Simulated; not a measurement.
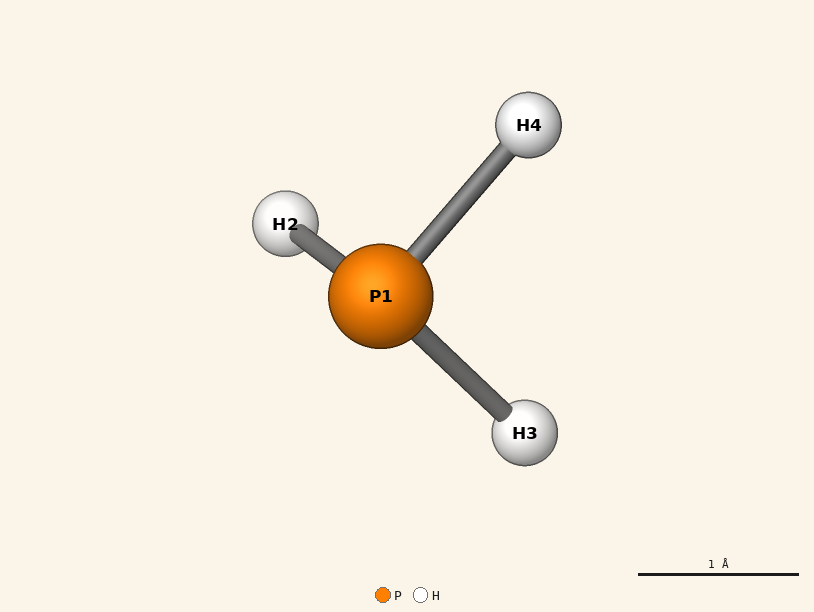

Orthographic view with a scale bar. Computed geometry: PBE0-D4/def2-TZVP optimisation. No frequency run is at hand to confirm it as a minimum.

Reconstruct the coordinates (Å) as seen: x to the right, y up, z towards the viewer, origin at the mean of the atomic positions.

```xyz
4
PH3
P   -0.31  -0.17   0.46
H   -0.91   0.29  -0.74
H    0.60  -1.03  -0.22
H    0.62   0.91   0.50
```

Cost: the PBE0-D4/def2-TZVP relaxation behind this (4 atoms in its input) took 1.5 s of wall time on 2 threads of Arm Neoverse V1. The host was shared with other jobs. The program was a development build.
